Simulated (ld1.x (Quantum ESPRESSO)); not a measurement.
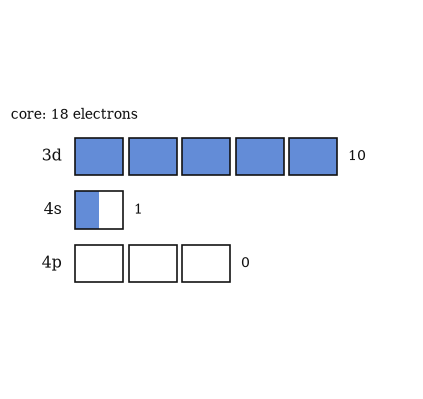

The valence shells of the reference configuration: a box for each of the 2l + 1 orbitals, shaded by the share of the shell that is filled, with the electron count at the right.

# Pseudopotential generation: Ga (part 1 of 2)

- system: gallium (Ga, Z = 31), core [Ar], reference valence 3d10 4s1 4p0 (an ion of charge +2), valence charge 13.
- method: PAW potential, PBE, scalar-relativistic, made with ld1.x (Quantum ESPRESSO) 7.5

## Input
```
 &input
   title='Ga', zed=31., rel=1, dft='PBE', iswitch=3,
   config='[Ar] 3d10 4s1 4p0',
   nld=3, rlderiv=2.55, eminld=-5.0, emaxld=5.0, deld=0.02
 /
 &inputp
   pseudotype=3, lpaw=.true., tm=.true., lloc=-1, rcloc=0.90,
   nlcc=.true., new_core_ps=.true., rcore=0.55,
   which_augfun='BESSEL', rmatch_augfun=0.95,
   file_pseudopw='Ga.UPF', file_wfcaegen='ae.wfc', file_wfcncgen='nc.wfc', file_beta='beta', file_chi='chi', file_wfcusgen='us.wfc'
 /
6
4S  1  0   1.00   0.00  1.35  1.75  0.0
4S  1  0   0.00   1.40  1.35  1.75  0.0
4P  2  1   0.00   0.00  1.85  2.35  0.0
4P  2  1   0.00  -0.60  1.85  2.35  0.0
3D  3  2  10.00   0.00  0.85  1.00  0.0
3D  3  2   0.00  -2.45  0.85  1.00  0.0
 &test
   configts(1)='3d10 4s1 4p0'
 /
```

## Input of the test run
```
 &input
   title='Ga', zed=31., rel=1, dft='PBE', iswitch=2,
   config='[Ar] 3d10 4s1 4p0'
 /
 &test
   file_pseudo='Ga.UPF', nconf=8,
   configts(1)='3d10 4s1 4p0',
   configts(2)='3d10 4s2 4p1',
   configts(3)='3d10 4s2 4p0',
   configts(4)='3d10 4s0 4p0',
   configts(5)='3d9 4s2 4p1',
   configts(6)='3d10 4s1 4p1',
   configts(7)='3d9 4s0 4p0',
   configts(8)='3d10 4s2 4p0.5'
 /
```

Launched with:
```bash
ld1.x < Ga.in > Ga.out
```

## Output
```
     Program LD1 v.7.5
     --------------------------- All-electron run ----------------------------

     Ga
     scalar relativistic calculation

     atomic number is 31.00
     dft =PBE   lsd =0 sic =0 latt =0  beta=0.20 tr2=1.0E-14
     Exchange-correlation= PBE
                           (   1   4   3   4   0   0   0)
     mesh =1205 r(mesh) = 101.09016 a.u. xmin = -7.00 dx = 0.01250
     1 Ry =  13.60569312 eV, c = 137.03599908

     n l     nl                  e(Ry)          e(Ha)          e(eV)
     1 0     1S 1( 2.00)      -753.4000      -376.7000    -10250.5296
     2 0     2S 1( 2.00)       -94.2652       -47.1326     -1282.5437
     2 1     2P 1( 6.00)       -82.2514       -41.1257     -1119.0870
     3 0     3S 1( 2.00)       -12.3815        -6.1907      -168.4586
     3 1     3P 1( 6.00)        -8.7607        -4.3804      -119.1957
     3 2     3D 1(10.00)        -2.8927        -1.4464       -39.3577
     4 0     4S 1( 1.00)        -1.9161        -0.9580       -26.0693
     4 1     4P 1( 0.00)        -1.3038        -0.6519       -17.7387

     final scf error:  4.6E-15 reached in  28 iterations

     Etot =   -3885.908206 Ry,   -1942.954103 Ha,  -52870.474560 eV

     Ekin =    3952.057652 Ry,    1976.028826 Ha,   53770.483615 eV
     Encl =   -9321.864574 Ry,   -4660.932287 Ha, -126830.428733 eV
     Eh   =    1633.918007 Ry,     816.959004 Ha,   22230.586997 eV
     Exc  =    -150.019291 Ry,     -75.009646 Ha,   -2041.116438 eV

     normalization and overlap integrals

     s(1S/1S) =  1.000000  <r> =   0.0486  <r2> =    0.0032  r(max) =   0.0319
     s(2S/2S) =  1.000000  <r> =   0.2178  <r2> =    0.0560  r(max) =   0.1833
     s(2P/2P) =  1.000000  <r> =   0.1907  <r2> =    0.0446  r(max) =   0.1464
     s(3S/3S) =  1.000000  <r> =   0.6519  <r2> =    0.4908  r(max) =   0.5647
     s(3P/3P) =  1.000000  <r> =   0.6791  <r2> =    0.5439  r(max) =   0.5647
     s(3D/3D) =  1.000000  <r> =   0.7980  <r2> =    0.8242  r(max) =   0.5305
     s(4S/4S) =  1.000000  <r> =   2.0767  <r2> =    4.9124  r(max) =   1.7834
     s(4P/4P) =  1.000000  <r> =   2.5182  <r2> =    7.2622  r(max) =   2.1244

     ------------------------ End of All-electron run ------------------------

     --------------------- Generating PAW atomic setup --------------------

      Generating local potential from pseudized AE potential:
      Matching radius rcloc =   0.9000

      Local pseudo, rcloc= 0.897 Estimated cut-off energy=    30.00 Ry

      Computing core charge for nlcc:

       r > 0.55 : true rho core
      Core charge pseudized with two Bessel functions
      Integrated core pseudo-charge :   9.08
      Wfc-us  4S rcutus= 1.761  Estimated cut-off energy=    14.27 Ry
      Wfc-us  4S rcutus= 1.761  Estimated cut-off energy=    20.66 Ry
      Wfc-us  4P rcutus= 2.377  Estimated cut-off energy=    13.54 Ry
      Wfc-us  4P rcutus= 2.377  Estimated cut-off energy=    15.21 Ry
      Wfc-us  3D rcutus= 0.991  Estimated cut-off energy=   117.61 Ry
      Wfc-us  3D rcutus= 0.991  Estimated cut-off energy=   120.11 Ry

     Required augmentation: BESSEL   radius:    0.950000
     Suggested rho cutoff for augmentation: 108.96 Ry

     Estimated PAW energy = -275.751580 Ryd

     The PAW screened D coefficients
     1.88935     2.17413     0.00000     0.00000     0.00000     0.00000
     2.17413     2.54009     0.00000     0.00000     0.00000     0.00000
     0.00000     0.00000     0.88896     0.73546     0.00000     0.00000
     0.00000     0.00000     0.73546     0.61227     0.00000     0.00000
     0.00000     0.00000     0.00000     0.00000    -3.52894    -2.05298
     0.00000     0.00000     0.00000     0.00000    -2.05298    -1.19301

     The PAW descreened D coefficients (US)
    -0.76237    -0.92828     0.00000     0.00000     0.00000     0.00000
    -0.92828    -1.07229     0.00000     0.00000     0.00000     0.00000
     0.00000     0.00000    -2.35376    -1.87254     0.00000     0.00000
     0.00000     0.00000    -1.87254    -1.49231     0.00000     0.00000
     0.00000     0.00000     0.00000     0.00000     4.09435     2.51053
     0.00000     0.00000     0.00000     0.00000     2.51053     1.53830

     ------------------- End of pseudopotential generation -------------------

     --------------------------- All-electron run ----------------------------

     Ga
     scalar relativistic calculation

     atomic number is 31.00
     dft = SLA  PW   PBX  PBC   lsd =0 sic =0 latt =0  beta=0.20 tr2=1.0E-14
     Exchange-correlation=  SLA  PW   PBX  PBC
                           (   1   4   3   4   0   0   0)
     mesh =1205 r(mesh) = 101.09016 a.u. xmin = -7.00 dx = 0.01250
     1 Ry =  13.60569312 eV, c = 137.03599908

     n l     nl                  e(Ry)          e(Ha)          e(eV)
     1 0     1S 1( 2.00)      -753.4000      -376.7000    -10250.5296
     2 0     2S 1( 2.00)       -94.2652       -47.1326     -1282.5437
     2 1     2P 1( 6.00)       -82.2514       -41.1257     -1119.0870
     3 0     3S 1( 2.00)       -12.3815        -6.1907      -168.4586
     3 1     3P 1( 6.00)        -8.7607        -4.3804      -119.1957
     3 2     3D 1(10.00)        -2.8927        -1.4464       -39.3577
     4 0     4S 1( 1.00)        -1.9161        -0.9580       -26.0693
     4 1     4P 1( 0.00)        -1.3038        -0.6519       -17.7387

     final scf error:  4.6E-15 reached in  28 iterations

     Etot =   -3885.908206 Ry,   -1942.954103 Ha,  -52870.474560 eV

     Ekin =    3952.057652 Ry,    1976.028826 Ha,   53770.483615 eV
     Encl =   -9321.864574 Ry,   -4660.932287 Ha, -126830.428733 eV
     Eh   =    1633.918007 Ry,     816.959004 Ha,   22230.586997 eV
     Exc  =    -150.019291 Ry,     -75.009646 Ha,   -2041.116438 eV

     normalization and overlap integrals

     s(1S/1S) =  1.000000  <r> =   0.0486  <r2> =    0.0032  r(max) =   0.0319
     s(2S/2S) =  1.000000  <r> =   0.2178  <r2> =    0.0560  r(max) =   0.1833
     s(2P/2P) =  1.000000  <r> =   0.1907  <r2> =    0.0446  r(max) =   0.1464
     s(3S/3S) =  1.000000  <r> =   0.6519  <r2> =    0.4908  r(max) =   0.5647
     s(3P/3P) =  1.000000  <r> =   0.6791  <r2> =    0.5439  r(max) =   0.5647
     s(3D/3D) =  1.000000  <r> =   0.7980  <r2> =    0.8242  r(max) =   0.5305
     s(4S/4S) =  1.000000  <r> =   2.0767  <r2> =    4.9124  r(max) =   1.7834
     s(4P/4P) =  1.000000  <r> =   2.5182  <r2> =    7.2622  r(max) =   2.1244

     ------------------------ End of All-electron run ------------------------

     Computing logarithmic derivative in   2.54666
     Computing logarithmic derivative in   2.54666
     Computing the partial wave expansion
     R is outside the sphere for l=    0 j= 0.00
     R is outside the sphere for l=    0 j= 0.00
     R is outside the sphere for l=    1 j= 0.00
     R is outside the sphere for l=    1 j= 0.00
     R is outside the sphere for l=    2 j= 0.00
     R is outside the sphere for l=    2 j= 0.00

     ---------------------- Testing the pseudopotential ----------------------

     Ga
     scalar relativistic calculation

     atomic number is 31.00   valence charge is 13.00
     dft = SLA  PW   PBX  PBC   lsd =0 sic =0 latt =0  beta=0.20 tr2=1.0E-14
     mesh =1205 r(mesh) = 101.09016 xmin = -7.00 dx = 0.01250

     n l     nl             e AE (Ry)        e PS (Ry)    De AE-PS (Ry)
     3 2     3D   1(10.00)       -2.89274       -2.89278        0.00004
     1 0     4S   1( 1.00)       -1.91606       -1.91607        0.00001
     2 1     4P   1( 0.00)       -1.30377       -1.30377        0.00000

     eps = 6.0E-16  iter =  4

     Etot =   -3885.908206 Ry,   -1942.954103 Ha,  -52870.474560 eV
     Etotps =  -275.751742 Ry,    -137.875871 Ha,   -3751.793584 eV

     Ekin =     266.767208 Ry,     133.383604 Ha,    3629.552767 eV
     Encl =    -520.510847 Ry,    -260.255423 Ha,   -7081.910845 eV
     Ehrt =     128.011128 Ry,      64.005564 Ha,    1741.680126 eV
     Ecxc =    -150.019232 Ry,     -75.009616 Ha,   -2041.115632 eV
     (Ecc =     -20.308538 Ry,     -10.154269 Ha,    -276.311739 eV)

     ---------------------- End of pseudopotential test ----------------------
```

## Output of the test run (extracts)
```
     ---------------------- Testing the pseudopotential ----------------------

     Ga
     scalar relativistic calculation

     atomic number is 31.00   valence charge is 13.00
     dft =SLA  PW   PBX  PBC   lsd =0 sic =0 latt =0  beta=0.20 tr2=1.0E-14
     mesh =1205 r(mesh) = 101.09016 xmin = -7.00 dx = 0.01250

     n l     nl             e AE (Ry)        e PS (Ry)    De AE-PS (Ry)
     3 2     3D   1(10.00)       -2.89274       -2.89278        0.00004
     1 0     4S   1( 1.00)       -1.91606       -1.91607        0.00001
     2 1     4P   1( 0.00)       -1.30377       -1.30377        0.00000

     eps = 6.0E-16  iter =  4

     Etot =   -3885.908206 Ry,   -1942.954103 Ha,  -52870.474558 eV
     Etotps =  -275.751742 Ry,    -137.875871 Ha,   -3751.793584 eV

     Ekin =     266.767208 Ry,     133.383604 Ha,    3629.552767 eV
     Encl =    -520.510847 Ry,    -260.255423 Ha,   -7081.910845 eV
     Ehrt =     128.011128 Ry,      64.005564 Ha,    1741.680126 eV
     Ecxc =    -150.019232 Ry,     -75.009616 Ha,   -2041.115632 eV
     (Ecc =     -20.308538 Ry,     -10.154269 Ha,    -276.311739 eV)

     ---------------------- End of pseudopotential test ----------------------

     ---------------------- Testing the pseudopotential ----------------------

     Ga
     scalar relativistic calculation

     atomic number is 31.00   valence charge is 13.00
     dft =SLA  PW   PBX  PBC   lsd =0 sic =0 latt =0  beta=0.20 tr2=1.0E-14
     mesh =1205 r(mesh) = 101.09016 xmin = -7.00 dx = 0.01250

     n l     nl             e AE (Ry)        e PS (Ry)    De AE-PS (Ry)
     3 2     3D   1(10.00)       -1.40782       -1.39581       -0.01202  !
     1 0     4S   1( 2.00)       -0.65769       -0.65623       -0.00146
     2 1     4P   1( 1.00)       -0.18956       -0.19236        0.00280

     eps = 6.9E-15  iter = 23

     Etot =   -3887.879138 Ry,   -1943.939569 Ha,  -52897.290452 eV
     Etotps =  -277.726121 Ry,    -138.863061 Ha,   -3778.656381 eV
     dEtot_ae =      -1.970932 Ry
     dEtot_ps =      -1.974379 Ry,   Delta E=       0.003447 Ry

     Ekin =     270.065451 Ry,     135.032726 Ha,    3674.427655 eV
     Encl =    -542.463871 Ry,    -271.231936 Ha,   -7380.596966 eV
     Ehrt =     145.655508 Ry,      72.827754 Ha,    1981.744141 eV
     Ecxc =    -150.983209 Ry,     -75.491605 Ha,   -2054.231211 eV
     (Ecc =     -20.308538 Ry,     -10.154269 Ha,    -276.311739 eV)

     ---------------------- End of pseudopotential test ----------------------

     ---------------------- Testing the pseudopotential ----------------------

     Ga
     scalar relativistic calculation

     atomic number is 31.00   valence charge is 13.00
     dft =SLA  PW   PBX  PBC   lsd =0 sic =0 latt =0  beta=0.20 tr2=1.0E-14
     mesh =1205 r(mesh) = 101.09016 xmin = -7.00 dx = 0.01250

     n l     nl             e AE (Ry)        e PS (Ry)    De AE-PS (Ry)
     3 2     3D   1(10.00)       -2.01549       -2.01429       -0.00120
     1 0     4S   1( 2.00)       -1.20034       -1.20062        0.00028
     2 1     4P   1( 0.00)       -0.66647       -0.66841        0.00193

     eps = 9.9E-15  iter = 11

     Etot =   -3887.461073 Ry,   -1943.730537 Ha,  -52891.602393 eV
     Etotps =  -277.304975 Ry,    -138.652488 Ha,   -3772.926393 eV
     dEtot_ae =      -1.552867 Ry
     dEtot_ps =      -1.553233 Ry,   Delta E=       0.000366 Ry

     Ekin =     268.531635 Ry,     134.265817 Ha,    3653.559017 eV
     Encl =    -533.287103 Ry,    -266.643552 Ha,   -7255.740673 eV
     Ehrt =     138.034720 Ry,      69.017360 Ha,    1878.058047 eV
     Ecxc =    -150.584227 Ry,     -75.292114 Ha,   -2048.802783 eV
     (Ecc =     -20.308538 Ry,     -10.154269 Ha,    -276.311739 eV)

     ---------------------- End of pseudopotential test ----------------------

     ---------------------- Testing the pseudopotential ----------------------

     Ga
     scalar relativistic calculation

     atomic number is 31.00   valence charge is 13.00
     dft =SLA  PW   PBX  PBC   lsd =0 sic =0 latt =0  beta=0.20 tr2=1.0E-14
     mesh =1205 r(mesh) = 101.09016 xmin = -7.00 dx = 0.01250

     n l     nl             e AE (Ry)        e PS (Ry)    De AE-PS (Ry)
     3 2     3D   1(10.00)       -3.85756       -3.86110        0.00353
     1 0     4S   1( 0.00)       -2.68834       -2.68724       -0.00110
     2 1     4P   1( 0.00)       -1.99942       -1.99417       -0.00525  !

     eps = 3.7E-15  iter = 10

     Etot =   -3883.609747 Ry,   -1941.804873 Ha,  -52839.202424 eV
     Etotps =  -273.453432 Ry,    -136.726716 Ha,   -3720.523482 eV
     dEtot_ae =       2.298459 Ry
     dEtot_ps =       2.298310 Ry,   Delta E=       0.000149 Ry

     Ekin =     263.909296 Ry,     131.954648 Ha,    3590.668891 eV
     Encl =    -505.727337 Ry,    -252.863669 Ha,   -6880.770956 eV
     Ehrt =     117.797653 Ry,      58.898826 Ha,    1602.718717 eV
     Ecxc =    -149.433044 Ry,     -74.716522 Ha,   -2033.140134 eV
     (Ecc =     -20.308538 Ry,     -10.154269 Ha,    -276.311739 eV)

     ---------------------- End of pseudopotential test ----------------------
```

(Continued in part 2.) Outcome of the run: generated, with a ghost state.

Cost: the run behind this needed 2.4 s on one thread (processor not recorded).
